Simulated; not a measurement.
# BSe2: candidate structures, part 3 of 4

Which of 2 starting structures gives the lowest energy for BSe2? Each is relaxed alike.

DFT PBE, scalar-relativistic, plane waves, PAW.

## (7) Coarse relaxation (candidate B)

input.yaml

```yaml
crystal:
  lattice:
    - [-1.7938453748, 1.7938453748, 4.400526935]
    - [1.7938453748, -1.7938453748, 4.400526935]
    - [1.7938453748, 1.7938453748, -4.400526935]
  atoms:
    - { symbol: B, position: [0.0, 0.0, 0.0] }
    - { symbol: Se, position: [0.665, 0.665, 0.0] }
    - { symbol: Se, position: [0.335, 0.335, 0.0] }
basis:
  ecutwfc: 420
kpoints:
  mp_grid: { grid: [6, 6, 6] }
hamiltonian:
  xc: pbe
scf:
  occupations: { method: gaussian, width: 0.1 }
  lower_state_search: "off"
output:
  forces: true
  stress: true
  eigenvalues: true
relax:
  adjacent_minimum: "off"
  f_tol: 0.04
  max_steps: 70
  cell: { stress_tol: 0.4 }
```

On the command line:

```bash
$ dft run input.yaml --threads 1 --pin off --max-ram 2560MiB --backend cpu --events-out ev --progress --plain --runs-dir out
```

Output:

```text
Warning: RAYON_NUM_THREADS=1 ignored (pool sized by the plan → 1); use --threads N
basis.fft_grid_basis auto: the FFT boxes are laid along the combinations [[1, 0, 1], [0, 1, 1], [0, 0, 1]] of the cell's own vectors, 3.588, 3.588 and 5.079 Å long. The dense box has 24×24×36 points. Along the cell's own vectors, as sized, it would have 36×36×36, 2.25 times as many. Of the 16 symmetry operations that the crystal satisfies within crystal.symmetry.tolerance (time reversal apart; of a slab, those that keep its plane) the dense box along the cell's own vectors carries 16, and the one as laid loses 12 of those. basis.fft_grid_basis: typed keeps the cell's own vectors: state it where this run's energies or levels are differenced outside the engine with another run's, or held beside a run that keeps those vectors.
Engine: dft, x86_64-unknown-linux-gnu
Pseudopotentials: kind: paw
Pseudopotential: B, paw, valence charge 3, recommended cutoff 420 eV (normal), B.paw
Pseudopotential: Se, paw, valence charge 16, recommended cutoff 420 eV (normal), Se.paw
Functional definition: PBE
  parameter kappa = 0.804
  parameter beta = 0.06672455060314922
  exchange = pbe_x(kappa = kappa, mu = beta*pi^2/3)
  correlation = pbe_c(beta = beta)
Crystal: 3 atoms, lattice volume = 56.641 Å³
Basis set: ecut = 420 eV, 1079 PW (Γ), FFT grids on a1+a3, a2+a3, a3, exchange–correlation on 48×48×72 points (8 copies of the dense FFT grid, shifted against one another)
Bands: 22, of which v1, the nominal top of the filled ones, is band 18 counted from 1 (17 counted from 0)
Symmetry: 16 space group operations
Space group: I4/mmm (ITA 139), of the structure as read, at distance tolerance 3.8e-5 Å
k-points: 30 of 216
Non-local potential: B, projectors of the file, l = 0: 2, l = 1: 2, l = 2: 1
Non-local potential: Se, projectors of the file, l = 0: 2, l = 1: 2, l = 2: 3, l = 3: 1
PAW form: soft (Blöchl's): semilocal exchange-correlation on the pseudo side does not see the compensation charge
PAW one-centre angular grid: B, 110 points (default); XC on 64 Gauss nodes
PAW one-centre angular grid: Se, 590 points (default); XC on 64 Gauss nodes
Initial density: superposition of atomic densities (neutral atoms: chi_scale 0, normalization atom), corrected by the library's trained network
Initial wavefunctions: pseudopotential atomic-orbital guess
Functional: x = pbe(κ = 0.804, μ = 0.2195149727645171), c = pbe(β = 0.06672455060314922)
SCF iter   1: F=—  HF=-11089.429569 eV  |F-HF|=—  |Δ(HF+E_count)|=         —  Δρ=3.82e-3  dr2=1.66e-2  ethr=1.77e-3  ⟨swp⟩=5.2  Hψ=2733  notcnv=0
preconditioner: auto → Kerker (q_TF=auto, 2.518 Å⁻¹)  [metal: Δε(μ)=0.067 eV  Ē_g=8.147 eV  σ=0.100 eV  W_gap=0.36  n_scr=14 (ndim 8)  ℏωp=19.1 eV  f_vac=0.000  D(μ)=2.66/eV (n_scr^D=32)]
SCF iter   2: F=—  HF=-11089.427826 eV  |F-HF|=—  |Δ(HF+E_count)|=   1.74e-3  Δρ=2.34e-3  dr2=6.61e-3  ethr=4.75e-5  ⟨swp⟩=1.0  Hψ=900  notcnv=0
SCF iter   3: F=—  HF=-11089.426777 eV  |F-HF|=—  |Δ(HF+E_count)|=   1.05e-3  Δρ=2.17e-4  dr2=3.21e-5  ethr=1.89e-5  ⟨swp⟩=1.9  Hψ=714  notcnv=0  defer=1
SCF iter   4: F=—  HF=-11089.426782 eV  |F-HF|=—  |Δ(HF+E_count)|=   5.13e-6  Δρ=9.36e-5  dr2=8.34e-6  ethr=9.17e-8  ⟨swp⟩=2.0  Hψ=1181  notcnv=0  defer=1
SCF iter   5: F=—  HF=-11089.426770 eV  |F-HF|=—  |Δ(HF+E_count)|=   1.20e-5  Δρ=5.29e-5  dr2=1.73e-6  ethr=2.38e-8  ⟨swp⟩=2.0  Hψ=1181  notcnv=0  defer=1
SCF iter   6: F=—  HF=-11089.426770 eV  |F-HF|=—  |Δ(HF+E_count)|=   1.19e-7  Δρ=1.37e-5  dr2=1.54e-7  ethr=4.95e-9  ⟨swp⟩=2.0  Hψ=1180  notcnv=0  defer=1
SCF iter   7: F=-11089.426770 eV  HF=-11089.426770 eV  |F-HF|=3.39e-9  |Δ(HF+E_count)|=   7.84e-8  Δρ=3.30e-6  dr2=6.87e-9  ethr=2.86e-10  ⟨swp⟩=4.8  Hψ=2454  notcnv=0
SCF 1 converged in 7 iterations: F = -11089.426770 eV  dr2 = 6.87e-9
relax step   1: F+E_penalty+E_count = -11089.42676976 eV  Δ(F+E_penalty+E_count) = +0.000e0 eV  max|allowed force component| = 9.043e-1 eV/Å  Δτ_max = 0.0000 Å  P = -6.102 GPa  Ω = 56.641 Å³  (7 SCF iters, dr2 threshold 1.00e-7 eV, accepted)
Crystal: 3 atoms, lattice volume = 48.756 Å³
Basis set: ecut = 420 eV, 925 PW (Γ), FFT grids on a1+a3, a2+a3, a3, exchange–correlation on 48×48×72 points (8 copies of the dense FFT grid, shifted against one another)
Initial density: handed on by an earlier stage of this run
Initial wavefunctions: those handed on with the density
iter 1 solved again at ethr=2.57e-4 eV; its pass at ethr=3.10e-3 eV (dr2=8.99e-2 eV) is discarded
SCF iter   1: F=—  HF=-11089.941959 eV  |F-HF|=—  |Δ(HF+E_count)|=         —  Δρ=1.31e-2  dr2=8.99e-2  ethr=2.57e-4  ⟨swp⟩=1.0  Hψ=3521  notcnv=0
preconditioner: auto → Kerker (q_TF=auto, 2.582 Å⁻¹)  [metal: Δε(μ)=0.014 eV  Ē_g=9.167 eV  σ=0.100 eV  W_gap=0.08  n_scr=10 (ndim 8)  ℏωp=20.6 eV  f_vac=0.000  D(μ)=1.34/eV (n_scr^D=10)]
SCF iter   2: F=—  HF=-11089.927241 eV  |F-HF|=—  |Δ(HF+E_count)|=   1.47e-2  Δρ=7.19e-3  dr2=2.19e-2  ethr=2.57e-4  ⟨swp⟩=2.0  Hψ=781  notcnv=0
SCF iter   3: F=—  HF=-11089.925095 eV  |F-HF|=—  |Δ(HF+E_count)|=   2.15e-3  Δρ=1.58e-3  dr2=1.11e-3  ethr=6.25e-5  ⟨swp⟩=2.0  Hψ=753  notcnv=0
SCF iter   4: F=—  HF=-11089.925276 eV  |F-HF|=—  |Δ(HF+E_count)|=   1.81e-4  Δρ=3.72e-4  dr2=7.94e-5  ethr=3.18e-6  ⟨swp⟩=2.3  Hψ=1156  notcnv=0
SCF iter   5: F=—  HF=-11089.925229 eV  |F-HF|=—  |Δ(HF+E_count)|=   4.74e-5  Δρ=1.72e-4  dr2=1.57e-5  ethr=2.27e-7  ⟨swp⟩=2.0  Hψ=1186  notcnv=0
SCF iter   6: F=—  HF=-11089.925229 eV  |F-HF|=—  |Δ(HF+E_count)|=   1.33e-7  Δρ=3.24e-5  dr2=8.09e-7  ethr=4.49e-8  ⟨swp⟩=3.0  Hψ=1203  notcnv=0
SCF iter   7: F=-11089.925229 eV  HF=-11089.925229 eV  |F-HF|=4.22e-10  |Δ(HF+E_count)|=   8.08e-8  Δρ=7.61e-6  dr2=3.91e-8  ethr=8.57e-10  ⟨swp⟩=5.1  Hψ=2659  notcnv=0
SCF 2 converged in 7 iterations: F = -11089.925229 eV  dr2 = 3.91e-8
relax step   2: F+E_penalty+E_count = -11089.92522892 eV  Δ(F+E_penalty+E_count) = -4.985e-1 eV  max|allowed force component| = 7.724e-1 eV/Å  Δτ_max = 0.1863 Å  P = +3.629 GPa  Ω = 48.756 Å³  energy of the carried Pulay correction = +1.482e-3 eV  (7 SCF iters, dr2 threshold 3.00e-7 eV, accepted)
Crystal: 3 atoms, lattice volume = 48.497 Å³
Basis set: ecut = 420 eV, 947 PW (Γ), FFT grids on a1+a3, a2+a3, a3, exchange–correlation on 48×48×72 points (8 copies of the dense FFT grid, shifted against one another)
iter 1 solved again at ethr=2.03e-4 eV; its pass at ethr=3.10e-3 eV (dr2=7.11e-2 eV) is discarded
SCF iter   1: F=—  HF=-11089.680919 eV  |F-HF|=—  |Δ(HF+E_count)|=         —  Δρ=1.29e-2  dr2=7.12e-2  ethr=2.03e-4  ⟨swp⟩=1.0  Hψ=3702  notcnv=0
preconditioner: auto → Kerker (q_TF=auto, 2.584 Å⁻¹)  [metal: Δε(μ)=0.065 eV  Ē_g=9.947 eV  σ=0.100 eV  W_gap=0.35  n_scr=10 (ndim 8)  ℏωp=20.7 eV  f_vac=0.000  D(μ)=2.02/eV (n_scr^D=14)]
SCF iter   2: F=—  HF=-11089.672089 eV  |F-HF|=—  |Δ(HF+E_count)|=   8.83e-3  Δρ=6.84e-3  dr2=1.69e-2  ethr=2.03e-4  ⟨swp⟩=2.0  Hψ=764  notcnv=0
SCF iter   3: F=—  HF=-11089.670467 eV  |F-HF|=—  |Δ(HF+E_count)|=   1.62e-3  Δρ=1.32e-3  dr2=7.30e-4  ethr=4.82e-5  ⟨swp⟩=1.9  Hψ=779  notcnv=0
SCF iter   4: F=—  HF=-11089.670493 eV  |F-HF|=—  |Δ(HF+E_count)|=   2.64e-5  Δρ=2.87e-4  dr2=3.81e-5  ethr=2.09e-6  ⟨swp⟩=2.0  Hψ=887  notcnv=0
SCF iter   5: F=—  HF=-11089.670512 eV  |F-HF|=—  |Δ(HF+E_count)|=   1.87e-5  Δρ=1.33e-4  dr2=8.40e-6  ethr=1.09e-7  ⟨swp⟩=2.0  Hψ=1184  notcnv=0
SCF iter   6: F=—  HF=-11089.670509 eV  |F-HF|=—  |Δ(HF+E_count)|=   2.69e-6  Δρ=3.88e-5  dr2=9.59e-7  ethr=2.40e-8  ⟨swp⟩=2.0  Hψ=1184  notcnv=0
SCF iter   7: F=-11089.670510 eV  HF=-11089.670510 eV  |F-HF|=1.51e-8  |Δ(HF+E_count)|=   4.08e-7  Δρ=9.86e-6  dr2=5.52e-8  ethr=8.57e-10  ⟨swp⟩=5.0  Hψ=2837  notcnv=0
SCF 3 converged in 7 iterations: F = -11089.670510 eV  dr2 = 5.52e-8
relax step   3: F+E_penalty+E_count = -11089.67050991 eV  Δ(F+E_penalty+E_count) = +2.547e-1 eV  max|allowed force component| = 4.206e0 eV/Å  Δτ_max = 0.1929 Å  P = +15.309 GPa  Ω = 48.497 Å³  energy of the carried Pulay correction = +1.534e-3 eV  (7 SCF iters, dr2 threshold 3.00e-7 eV, rejected (line search))
[... from here on, the SCF cycles and remarks between the steps are left out ...]
relax step   4: F+E_penalty+E_count = -11090.03722217 eV  Δ(F+E_penalty+E_count) = -1.120e-1 eV  max|allowed force component| = 7.127e-1 eV/Å  Δτ_max = 0.0348 Å  P = +2.034 GPa  Ω = 49.870 Å³  energy of the carried Pulay correction = +1.259e-3 eV  (8 SCF iters, accepted)
relax step   5: F+E_penalty+E_count = -11090.12889460 eV  Δ(F+E_penalty+E_count) = -9.167e-2 eV  max|allowed force component| = 2.230e-1 eV/Å  Δτ_max = 0.0504 Å  P = +1.670 GPa  Ω = 50.846 Å³  energy of the carried Pulay correction = +1.068e-3 eV  (5 SCF iters, dr2 threshold 3.00e-7 eV, accepted)
relax step   6: F+E_penalty+E_count = -11090.18770881 eV  Δ(F+E_penalty+E_count) = -5.881e-2 eV  max|allowed force component| = 1.036e-1 eV/Å  Δτ_max = 0.0400 Å  P = +0.488 GPa  Ω = 52.103 Å³  energy of the carried Pulay correction = +8.264e-4 eV  (5 SCF iters, dr2 threshold 3.00e-7 eV, accepted)
relax step   7: F+E_penalty+E_count = -11090.21375610 eV  Δ(F+E_penalty+E_count) = -2.605e-2 eV  max|allowed force component| = 5.636e-2 eV/Å  Δτ_max = 0.0341 Å  P = -0.147 GPa  Ω = 53.127 Å³  energy of the carried Pulay correction = +6.339e-4 eV  (6 SCF iters, dr2 threshold 3.00e-7 eV, accepted)
relax step   8: F+E_penalty+E_count = -11090.24687261 eV  Δ(F+E_penalty+E_count) = -3.312e-2 eV  max|allowed force component| = 1.671e-1 eV/Å  Δτ_max = 0.0439 Å  P = +0.735 GPa  Ω = 53.046 Å³  energy of the carried Pulay correction = +6.490e-4 eV  (6 SCF iters, dr2 threshold 3.00e-7 eV, accepted)
relax step   9: F+E_penalty+E_count = -11090.28790796 eV  Δ(F+E_penalty+E_count) = -4.104e-2 eV  max|allowed force component| = 4.302e-1 eV/Å  Δτ_max = 0.0281 Å  P = +0.311 GPa  Ω = 53.279 Å³  energy of the carried Pulay correction = +6.058e-4 eV  (7 SCF iters, dr2 threshold 3.00e-7 eV, accepted)
relax step  10: F+E_penalty+E_count = -11090.31932307 eV  Δ(F+E_penalty+E_count) = -3.142e-2 eV  max|allowed force component| = 6.945e-1 eV/Å  Δτ_max = 0.0125 Å  P = +0.996 GPa  Ω = 52.275 Å³  energy of the carried Pulay correction = +7.938e-4 eV  (6 SCF iters, dr2 threshold 3.00e-7 eV, accepted)
relax step  11: F+E_penalty+E_count = -11090.31256353 eV  Δ(F+E_penalty+E_count) = +6.760e-3 eV  max|allowed force component| = 2.291e-1 eV/Å  Δτ_max = 0.0545 Å  P = +0.601 GPa  Ω = 49.993 Å³  energy of the carried Pulay correction = +1.235e-3 eV  (6 SCF iters, dr2 threshold 3.00e-7 eV, rejected (line search))
relax step  12: F+E_penalty+E_count = -11090.36103917 eV  Δ(F+E_penalty+E_count) = -4.172e-2 eV  max|allowed force component| = 4.056e-2 eV/Å  Δτ_max = 0.0706 Å  P = -2.613 GPa  Ω = 51.917 Å³  energy of the carried Pulay correction = +8.619e-4 eV  (8 SCF iters, accepted)
relax step  13: F+E_penalty+E_count = -11090.37860517 eV  Δ(F+E_penalty+E_count) = -1.757e-2 eV  max|allowed force component| = 7.766e-2 eV/Å  Δτ_max = 0.0220 Å  P = +1.192 GPa  Ω = 48.690 Å³  energy of the carried Pulay correction = +1.495e-3 eV  (6 SCF iters, dr2 threshold 3.00e-7 eV, accepted)
relax step  14: F+E_penalty+E_count = -11090.38116490 eV  Δ(F+E_penalty+E_count) = -2.560e-3 eV  max|allowed force component| = 8.628e-3 eV/Å  Δτ_max = 0.0028 Å  P = +0.075 GPa  Ω = 49.287 Å³  energy of the carried Pulay correction = +1.375e-3 eV  (6 SCF iters, dr2 threshold 3.00e-7 eV, accepted)
relax step  15: F+E_penalty+E_count = -11090.38752132 eV  Δ(F+E_penalty+E_count) = -6.356e-3 eV  max|allowed force component| = 7.541e-3 eV/Å  Δτ_max = 0.0000 Å  P = +0.248 GPa  Ω = 49.287 Å³  stress off target by 7.27e-1 GPa  SCF on the basis re-selected at this cell (its energy is not comparable with the rows above)  (6 SCF iters)
relax step  16: F+E_penalty+E_count = -11090.38815817 eV  Δ(F+E_penalty+E_count) = -6.368e-4 eV  max|allowed force component| = 3.380e-2 eV/Å  Δτ_max = 0.0072 Å  P = -0.018 GPa  Ω = 49.638 Å³  energy of the carried Pulay correction = -9.650e-5 eV  (6 SCF iters, dr2 threshold 3.00e-7 eV, accepted)
iter 1 solved again at ethr=8.12e-9 eV; its pass at ethr=3.10e-3 eV (dr2=2.84e-6 eV) is discarded
SCF iter   1: F=—  HF=-11090.387962 eV  |F-HF|=—  |Δ(HF+E_count)|=         —  Δρ=2.80e-4  dr2=8.20e-7  ethr=8.12e-9  ⟨swp⟩=3.1  Hψ=4506  notcnv=0
preconditioner: auto → none  [insulator: Δε(μ)=0.162 eV  Ē_g=9.356 eV  σ=0.100 eV  W_gap=0.53  n_scr=12 (ndim 8)  ℏωp=20.4 eV  f_vac=0.000  D(μ)=1.04/eV (n_scr^D=2)  ε∞_Penn≈5.8]
SCF iter   2: F=—  HF=-11090.388185 eV  |F-HF|=—  |Δ(HF+E_count)|=   2.23e-4  Δρ=1.40e-4  dr2=2.08e-7  ethr=2.34e-9  ⟨swp⟩=2.0  Hψ=760  notcnv=0
SCF iter   3: F=—  HF=-11090.388255 eV  |F-HF|=—  |Δ(HF+E_count)|=   6.96e-5  Δρ=6.04e-6  dr2=5.96e-8  ethr=5.94e-10  ⟨swp⟩=2.0  Hψ=839  notcnv=0
iter 4 did not close the SCF: its close was put off for the readings that it lacked (scf_convergence_deferred on its scf_iter line)
SCF iter   4: F=-11090.388255 eV  HF=-11090.388255 eV  |F-HF|=1.12e-9  |Δ(HF+E_count)|=   3.07e-8  Δρ=6.81e-7  dr2=5.33e-11  ethr=1.70e-10  ⟨swp⟩=2.0  Hψ=798  notcnv=0
iter 5 did not close the SCF: its close was put off for the readings that it lacked (scf_convergence_deferred on its scf_iter line)
SCF iter   5: F=-11090.388255 eV  HF=-11090.388255 eV  |F-HF|=4.00e-11  |Δ(HF+E_count)|=   1.05e-9  Δρ=1.98e-7  dr2=4.99e-12  ethr=1.00e-12  ⟨swp⟩=2.1  Hψ=841  notcnv=0
iter 6 did not close the SCF: its close was put off for the readings that it lacked (scf_convergence_deferred on its scf_iter line)
SCF iter   6: F=-11090.388255 eV  HF=-11090.388255 eV  |F-HF|=1.82e-12  |Δ(HF+E_count)|=  4.18e-11  Δρ=5.94e-8  dr2=8.60e-13  ethr=1.00e-12  ⟨swp⟩=1.0  Hψ=660  notcnv=0
iter 7 did not close the SCF: its close was put off for the readings that it lacked (scf_convergence_deferred on its scf_iter line)
SCF iter   7: F=-11090.388255 eV  HF=-11090.388255 eV  |F-HF|=3.64e-12  |Δ(HF+E_count)|=  5.46e-12  Δρ=4.11e-9  dr2=1.11e-14  ethr=1.00e-12  ⟨swp⟩=1.0  Hψ=660  notcnv=0
SCF iter   8: F=-11090.388255 eV  HF=-11090.388255 eV  |F-HF|=5.46e-12  |Δ(HF+E_count)|=  1.82e-12  Δρ=1.18e-9  dr2=6.92e-16  ethr=1.00e-12  ⟨swp⟩=1.1  Hψ=1457  notcnv=0
SCF 17 converged in 8 iterations: F = -11090.388255 eV  dr2 = 6.92e-16
relax step  17: F+E_penalty+E_count = -11090.38825458 eV  Δ(F+E_penalty+E_count) = -9.642e-5 eV  max|allowed force component| = 3.384e-2 eV/Å  Δτ_max = 0.0000 Å  P = -0.017 GPa  Ω = 49.638 Å³  stress off target by 2.95e-1 GPa  SCF on the basis re-selected at this cell (its energy is not comparable with the rows above)  (8 SCF iters)
basis re-selected at this cell: Δ(F+E_penalty+E_count) = -9.642e-5 eV, ΔP = +0.002 GPa vs the last step (what re-selecting the basis moved, of the pressure what is left beyond the Pulay correction that the steps carried, after the strain that the cell walked since its last selection, with what the two solves' SCF thresholds leave and, on support functions, any second-order correction that the steps lacked; it is no measure of the basis error at this ecutwfc). This SCF's stress stands 2.95e-1 GPa from its target on what of the cell is left free (relax.cell.stress_tol is 4.00e-1 GPa) and its largest allowed force component is 3.38e-2 eV/Å (relax.f_tol is 4.00e-2 eV/Å): within both
SCF converged after 8 iterations
Free energy (F): -11090.388255 eV
Harris-Foulkes:  -11090.388255 eV  (|F-HF|=5.46e-12)
Internal energy: -11090.383075 eV  (E = F + TS)
E sigma→0 (E₀):  -11090.385665 eV
Entropy (-TS):   -0.005179 eV (-1.726 meV/atom)
Fermi energy:    11.007620 eV
--- Per-component energies (eV) ---
  E_band       = -690.246188
  E_kinetic    = 273.695667
  E_local      = -4417.714349  (includes V_loc(G=0)·N_el)
  E_nonlocal   = -1174.160489
  E_hartree    = 2213.535713
  E_xc         = -237.314285
  E_vxc        = -230.403440  (∫ρ·V_xc dr)
  E_paw        = -3902.895726  (= ΣΔE_a)
  E_vpaw       = 431.266113  (= ΣTr[D̂ρ^β])
  E_aug_tail   = -0.001115  (compensation charges beyond the density's cutoff)
  E_ewald      = -3845.528492
  E_smearing   = -0.005179  (= −TS)
  E_closure    = 0.000000  (closes the sum)
  Σ components = -11090.388255   (vs F -11090.388255, Δ=0.00e0)
--- Forces (eV/Å), atoms counted from 1 ---
  atom   1  B      0.00000000     0.00000000    -0.00000000
  atom   2  Se    -0.00000000     0.00000000    -0.03383614
  atom   3  Se     0.00000000    -0.00000000     0.03383614
  max |Σ_I F_I| component: 1.73e-18 eV/Å
--- Stress (GPa, compression-positive) ---
        0.122397       0.000000       0.000000
        0.000000       0.122397      -0.000000
        0.000000       0.000000      -0.294954
  P = ⅓ Tr σ = -0.0167 GPa (-0.167 kbar)
--- Band table (eV; the first three rows and the last of 30) ---
  k-point 0: bands = ["-37.7924", "-37.7693", "-37.7672", "-37.7672", "-37.7622", "-37.7622", "-37.7420", "-37.7417", "-37.7306", "-37.7296", "-5.7087", "-2.7105", "2.7644", "9.1744", "9.1744", "10.2426", "10.7246", "11.2297", "11.2297", "15.4091", "16.7978", "16.7978"]
  k-point 1: bands = ["-37.7911", "-37.7683", "-37.7680", "-37.7678", "-37.7628", "-37.7623", "-37.7384", "-37.7380", "-37.7318", "-37.7309", "-5.0396", "-2.1697", "3.4484", "6.2253", "7.3545", "8.1825", "9.3602", "12.6519", "13.6408", "14.3274", "15.9541", "16.1416"]
  k-point 2: bands = ["-37.7886", "-37.7704", "-37.7689", "-37.7654", "-37.7640", "-37.7625", "-37.7342", "-37.7335", "-37.7311", "-37.7306", "-3.3074", "-0.9776", "3.9834", "5.2148", "5.7676", "6.8994", "7.2000", "9.1308", "12.3749", "13.7019", "14.3295", "14.9876"]
  k-point 29: bands = ["-37.7924", "-37.7693", "-37.7687", "-37.7687", "-37.7608", "-37.7608", "-37.7424", "-37.7413", "-37.7302", "-37.7300", "-5.1890", "-3.8728", "5.2604", "7.7483", "8.8432", "8.8432", "11.1341", "12.1399", "12.1399", "14.0355", "15.8655", "15.8655"]
--- Relaxed structure (15 steps of the walk, 13 accepted, 2 SCFs on fresh bases) ---
  F+E_penalty+E_count = -11090.38825458 eV   max|allowed force component| = 3.384e-2 eV/Å   (the final SCF, on the basis selected at the relaxed cell)
  cell:  # Å, volume = 49.6382 Å³
    - [-1.5294007331338562, 1.5294007331338562, 5.305343780562578]
    - [1.5294007331338562, -1.5294007331338562, 5.305343780562578]
    - [1.5294007331338562, 1.5294007331338562, -5.305343780562578]
  atoms:
    - { symbol: B, position: [3.547873133014072e-18, 3.547873133014076e-18, 4.232563819822933e-33] }
    - { symbol: Se, position: [0.6261448890134126, 0.6261448890134126, -3.7777674070778264e-33] }
    - { symbol: Se, position: [0.3738551109865874, 0.3738551109865874, -1.764707461076924e-33] }
```

Run time: 35 s. Hardware: 1 thread of Intel Xeon Platinum 8488C (Sapphire Rapids), shared host; peak memory 0.38 GiB.

The steps of the relaxation:

| step | E - E(step 1) (eV/cell) | largest force component (eV/Å) | pressure (GPa) | volume (Å³) |
| --- | --- | --- | --- | --- |
| 1 | 0.0000 | 0.9043 | -6.10 | 56.64 |
| 2 | -0.4985 | 0.7724 | 3.63 | 48.76 |
| 3 | -0.2437 | 4.2059 | 15.31 | 48.50 |
| 4 | -0.6105 | 0.7127 | 2.03 | 49.87 |
| 5 | -0.7021 | 0.2230 | 1.67 | 50.85 |
| 6 | -0.7609 | 0.1036 | 0.49 | 52.10 |
| 7 | -0.7870 | 0.0564 | -0.15 | 53.13 |
| 8 | -0.8201 | 0.1671 | 0.73 | 53.05 |
| 9 | -0.8611 | 0.4302 | 0.31 | 53.28 |
| 10 | -0.8926 | 0.6945 | 1.00 | 52.28 |
| 11 | -0.8858 | 0.2291 | 0.60 | 49.99 |
| 12 | -0.9343 | 0.0406 | -2.61 | 51.92 |
| 13 | -0.9518 | 0.0777 | 1.19 | 48.69 |
| 14 | -0.9544 | 0.0086 | 0.07 | 49.29 |
| 15 | -0.9608 | 0.0075 | 0.25 | 49.29 |
| 16 | -0.9614 | 0.0338 | -0.02 | 49.64 |
| 17 | -0.9615 | 0.0338 | -0.02 | 49.64 |

Step 1 is the start. Steps 15, 17 each repeat the geometry before them on a plane-wave basis chosen anew, so the energy can jump there without any move. Steps 3, 11 were tried and not accepted.

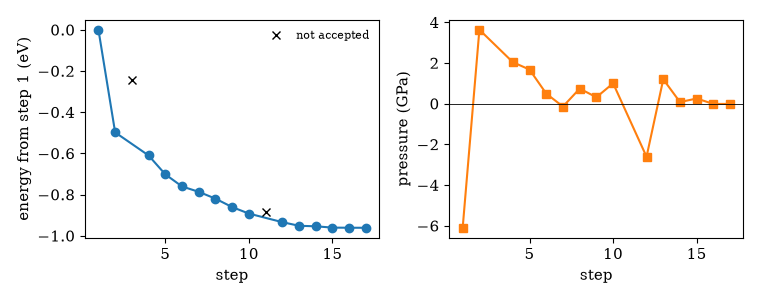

Energy and pressure along the relaxation.

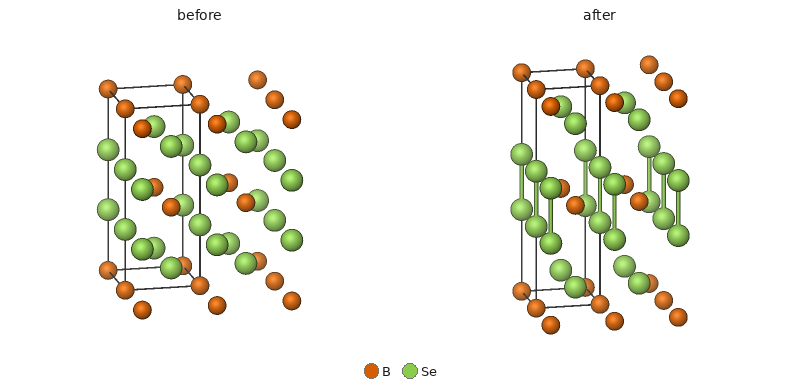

Before and after, at one scale.

Lengths and angles in the start's conventional setting:

|  | before | after | change |
| --- | --- | --- | --- |
| a (Å) | 3.588 | 3.059 | -14.7 % |
| b (Å) | 3.588 | 3.059 | -14.7 % |
| c (Å) | 8.801 | 10.611 | +20.6 % |
| volume (Å³/atom) | 18.88 | 16.55 | -12.4 % |
| shortest distance (Å) | 2.904 | 2.544 | -12.4 % |
| space group (0.01 Å) | I4/mmm | I4/mmm | same |

Forces and stress were held to the start's 16 operations: a distortion of lower symmetry was not tested.

(Continued in part 4 of 4.)
